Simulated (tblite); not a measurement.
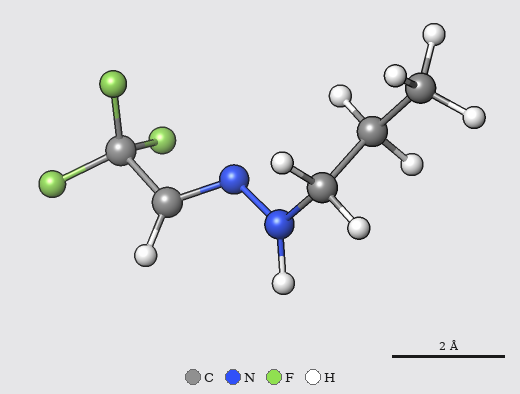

Starting structure of C5H9F3N2. A ball-and-stick model, seen at a tilt.

Method: GFN2-xTB geometry optimisation, gas phase (tblite).

```xyz
19

C    -2.9517    0.8441   -0.2347
C    -1.7208    0.1810    0.2803
C    -0.9375   -0.5848   -0.7429
N     0.2167   -1.1575   -0.0924
N     1.1069   -0.2724    0.5240
C     2.3870   -0.4668    0.3926
C     3.2929    0.5386    1.0632
F     4.6224    0.1663    0.8665
F     2.9474    0.4910    2.4086
F     3.0102    1.7830    0.5247
H    -3.8116    0.1564   -0.1482
H    -3.1519    1.7003    0.4771
H    -2.8737    1.2157   -1.2464
H    -2.0781   -0.5817    1.0361
H    -1.0535    0.8613    0.8676
H    -1.6087   -1.3824   -1.1527
H    -0.5679    0.0367   -1.5810
H     0.3669   -2.2181   -0.0661
H     2.7952   -1.3015   -0.1535
```

> What does the optimiser find from here?

Over 147 geometry steps the energy falls by 1.386 eV. The atom that moves furthest after the best rigid fit is H19 (1.48 Å). By element the largest moves are H 1.48 Å, F 1.10 Å, N 0.52 Å, C 0.37 Å. Near-neighbour distances that change, for instance: N4–N5 1.399 → 1.300 Å, N4–H18 1.072 → 1.020 Å, C7–F10 1.385 → 1.335 Å, C1–H12 1.131 → 1.087 Å. Among the angles between lasting bonds that change: C6–C7–F9 104.9° → 111.5°, C6–C7–F10 107.6° → 113.8°, F8–C7–F9 111.4° → 105.3°. Among other motions, groups turn about C6–C7 by about 80°, C3–N4 by about 45°, N4–N5 by about 45°. The run took 0.97 s on 1 thread of AMD EPYC 9R45 96-Core Processor, on a shared host.

Final geometry:

```xyz
19

C    -3.1459    0.6986   -0.3155
C    -1.9094    0.0977    0.3389
C    -0.8927   -0.3572   -0.7130
N     0.2913   -0.9312   -0.1267
N     1.3254   -0.1674    0.0676
C     2.3330   -0.5276    0.7567
C     3.5016    0.3889    0.8523
F     4.5296    0.0016    0.0631
F     4.0053    0.4178    2.1028
F     3.2252    1.6514    0.5173
H    -3.6371   -0.0343   -0.9518
H    -3.8535    1.0272    0.4412
H    -2.8740    1.5558   -0.9263
H    -2.1987   -0.7565    0.9562
H    -1.4364    0.8379    0.9867
H    -1.3490   -1.0985   -1.3754
H    -0.5648    0.4978   -1.3060
H     0.1988   -1.8125    0.3787
H     2.4416   -1.4802    1.2761
```

The end point in the same view:

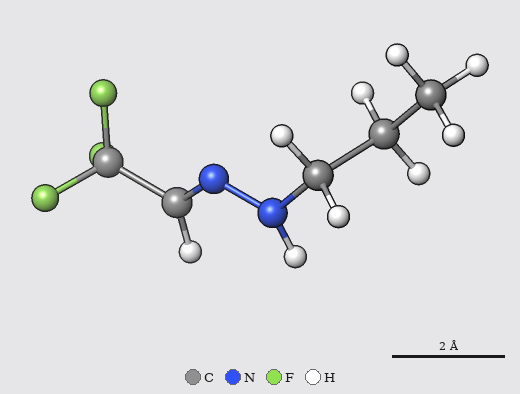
